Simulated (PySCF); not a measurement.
# Two runs on GaNH₅F

System: GaNH₅F, SMILES [NH3+][GaH2-][F].
Method of run A: TDDFT HF/def2-SVPD, vertical, gas phase, core orbitals frozen in the response (PySCF 2.14.0).

The geometry comes from this level: PBE0-D3(BJ)/def2-SVP. Text and figures count atoms from 1; the logs count them from 0 in places.

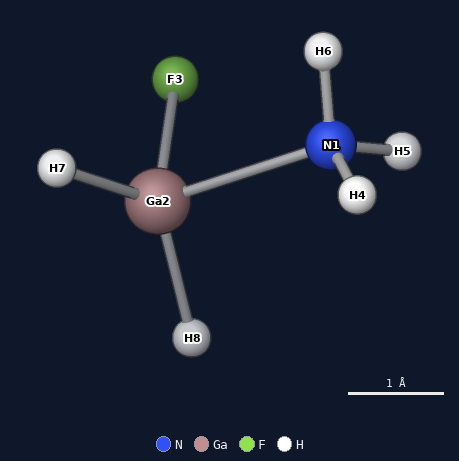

The input geometry (ball-and-stick view, seen at a tilt; atoms are numbered from 1 in the order of the input). Sticks mark near contacts. Bond lengths as drawn: F–Ga 1.79 Å, Ga–H 1.57 Å, Ga–N 2.13 Å and H–N 1.02 Å.

Input file, run A:
```
{"job": {"kind": "uv", "xc": "HF", "basis": "def2-SVPD", "ip": true}, "charge": 0, "multiplicity": 1}
N      1.023293     0.027329     0.030334
Ga    -1.098965    -0.185098     0.028253
F     -1.281326     1.398997    -0.780742
H      1.553972    -0.734951     0.451133
H      1.336172     0.139630    -0.934388
H      1.256967     0.889097     0.524321
H     -1.431822    -0.143753     1.566303
H     -1.303373    -1.410860    -0.938069
```

The first line tells a small driver script what to run in PySCF; the rest is the geometry in Å.

Launched with:
```bash
OMP_NUM_THREADS=1 python <driver script> task.json out
```

Hardware: 1 CPU thread, shared host.

Output (run A):
```
final grid: 62752 points
cycle   1  E = -2079.6728490231  dE = -7.792e-01  |g| = 5.849e-01  |ddm| = 3.245e+00
cycle   2  E = -2079.7271133432  dE = -5.426e-02  |g| = 4.009e-01  |ddm| = 7.582e-01
cycle   3  E = -2079.7520768240  dE = -2.496e-02  |g| = 4.261e-02  |ddm| = 2.790e-01
cycle   4  E = -2079.7528353743  dE = -7.586e-04  |g| = 8.152e-03  |ddm| = 1.226e-01
cycle   5  E = -2079.7528619908  dE = -2.662e-05  |g| = 3.322e-03  |ddm| = 2.228e-02
cycle   6  E = -2079.7528652276  dE = -3.237e-06  |g| = 1.009e-03  |ddm| = 5.398e-03
cycle   7  E = -2079.7528656814  dE = -4.539e-07  |g| = 2.732e-04  |ddm| = 2.159e-03
cycle   8  E = -2079.7528657187  dE = -3.726e-08  |g| = 1.018e-04  |ddm| = 5.718e-04
cycle   9  E = -2079.7528657223  dE = -3.625e-09  |g| = 1.949e-05  |ddm| = 1.533e-04
cycle  10  E = -2079.7528657225  dE = -1.792e-10  |g| = 4.071e-06  |ddm| = 5.248e-05
converged SCF energy = -2079.7528657225

Static polarisability (au): isotropic 38.109, principal 35.589 39.253 39.485

Singlet excitations
state   eV       nm        f      main configurations
  1   7.9376    156.2   0.02415   H->L+1 0.37, H->L 0.31, H->L+3 0.11
  2   8.5520    145.0   0.17228   H->L 0.39, H->L+2 0.35, H->L+1 0.10
  3   8.8354    140.3   0.00265   H->L+2 0.38, H->L+1 0.33, H->L 0.14
  4   9.4980    130.5   0.35211   H-1->L 0.53, H-1->L+1 0.24
  5   9.8444    125.9   0.45410   H->L+3 0.65, H->L 0.12
  6  10.1650    122.0   0.39309   H-1->L+2 0.43, H->L+5 0.34
  7  10.3621    119.7   0.08289   H->L+4 0.63, H-1->L+3 0.09
  8  10.4611    118.5   0.25979   H-1->L+1 0.43, H-1->L 0.20, H->L+8 0.14
  9  10.8647    114.1   0.08289   H->L+5 0.43, H-1->L+2 0.15, H-1->L+3 0.14
 10  10.8873    113.9   0.00847   H->L+6 0.67, H->L+7 0.10, H->L+2 0.09

Triplet excitations (Tamm-Dancoff, eV): 7.0934 7.6067 8.1190 8.2348
Vertical ionisation energy (delta-SCF) = 9.9929 eV
```

Run B used a changed input.

The two runs side by side:

| quantity | run A | run B |
| --- | --- | --- |
| outcome | converged | converged |
| total energy (hartree) | −2079.752866 | −2078.024533 |
| HOMO (eV) | −11.07 | −6.51 |
| LUMO (eV) | 1.53 | −1.22 |
| dipole moment (D) | 5.68 | 5.55 |
| lowest excitation (eV) | 7.94 | 5.33 |
| SCF iterations | 10 | 12 |
| strongest computed line (eV) | 9.84 | 7.29 |
| basis functions | 121 | 121 |
| wall time (shared host) | 3.3 s | 21 s |

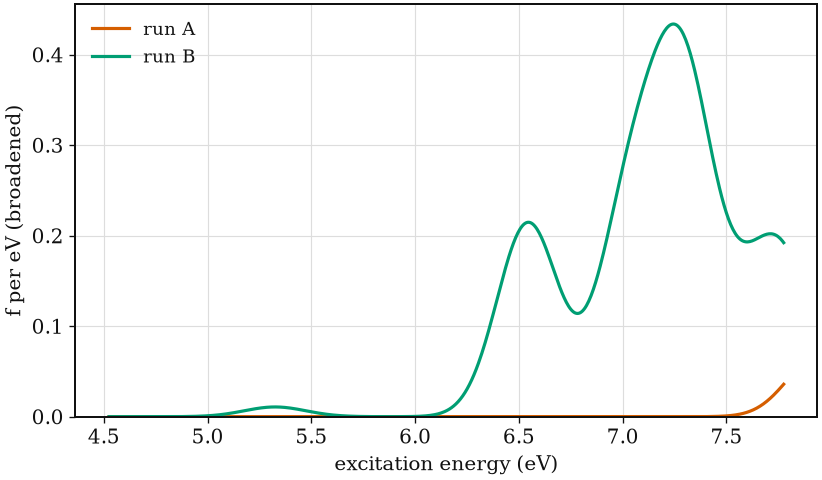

Absorption of the two runs from their computed states, each broadened by a Gaussian of 0.35 eV full width; the range ends where the shorter list of states ends.

Which change of the input explains these differences?

The change (lines with − go, lines with + come):
```diff
-"xc": "HF"
+"xc": "LDA"
```

The total energies belong to different methods, so their difference says nothing on which is more stable or more accurate. The HOMO goes from −11.07 to −6.51 eV. The LUMO goes from 1.53 to −1.22 eV. The dipole moment goes from 5.68 to 5.55 D. The lowest excitation goes from 7.94 to 5.33 eV. The strongest computed line goes from 9.84 to 7.29 eV (the strongest in each run, whichever transition that is). The method changes from HF to LDA. Exact exchange removes part of the self-interaction error of semilocal functionals, which pushes filled and empty levels apart. The SCF takes 12 iterations against 10.

Output (run B):
```
coarse grid: 30200 points
cycle   1  E = -2077.8971765864  dE = -5.054e-01  |g| = 9.439e-01  |ddm| = 3.112e+00
cycle   2  E = -2077.1682946821  dE =  7.289e-01  |g| = 2.301e+00  |ddm| = 3.147e+00
cycle   3  E = -2077.9916836922  dE = -8.234e-01  |g| = 4.586e-01  |ddm| = 2.774e+00
cycle   4  E = -2078.0233454783  dE = -3.166e-02  |g| = 8.593e-02  |ddm| = 4.023e-01
cycle   5  E = -2078.0242363439  dE = -8.909e-04  |g| = 3.975e-02  |ddm| = 1.066e-01
cycle   6  E = -2078.0245798607  dE = -3.435e-04  |g| = 1.229e-02  |ddm| = 3.845e-02
cycle   7  E = -2078.0246096885  dE = -2.983e-05  |g| = 2.906e-03  |ddm| = 1.329e-02
cycle   8  E = -2078.0246113392  dE = -1.651e-06  |g| = 2.330e-04  |ddm| = 3.241e-03
final grid: 62752 points
cycle   9  E = -2078.0245332844  dE = -7.636e-08  |g| = 2.645e-04  |ddm| = 3.445e-03
cycle  10  E = -2078.0245332503  dE =  3.411e-08  |g| = 5.398e-04  |ddm| = 8.962e-04
cycle  11  E = -2078.0245332977  dE = -4.739e-08  |g| = 6.883e-05  |ddm| = 4.761e-04
cycle  12  E = -2078.0245332987  dE = -9.927e-10  |g| = 2.526e-05  |ddm| = 1.149e-04
converged SCF energy = -2078.0245332987

Static polarisability (au): isotropic 46.263, principal 42.974 47.527 48.289

Singlet excitations
state   eV       nm        f      main configurations
  1   5.3254    232.8   0.00400   H->L 1.00
  2   6.4574    192.0   0.00001   H->L+1 0.96
  3   6.5435    189.5   0.07964   H-1->L 0.98
  4   7.0174    176.7   0.04292   H-3->L 0.61, H->L+3 0.20, H->L+2 0.18
  5   7.0507    175.8   0.03589   H-3->L 0.38, H->L+2 0.33, H->L+3 0.28
  6   7.0783    175.2   0.00646   H-2->L 0.98
  7   7.2902    170.1   0.13336   H->L+3 0.45, H->L+2 0.38, H->L+5 0.10
  8   7.4335    166.8   0.00088   H->L+4 0.96
  9   7.5905    163.3   0.02726   H-1->L+1 0.89
 10   7.7758    159.4   0.05840   H->L+5 0.88

Triplet excitations (Tamm-Dancoff, eV): 5.2312 6.1480 6.2986 6.5887
Vertical ionisation energy (delta-SCF) = 9.9085 eV
Vertical electron affinity (delta-SCF) = -0.5558 eV
```

For both runs: Spin–orbit coupling is left out, which matters for the heavy atoms.

Hardware used for the timed runs behind this: one thread of Arm Neoverse V2. The machines were shared with other jobs.
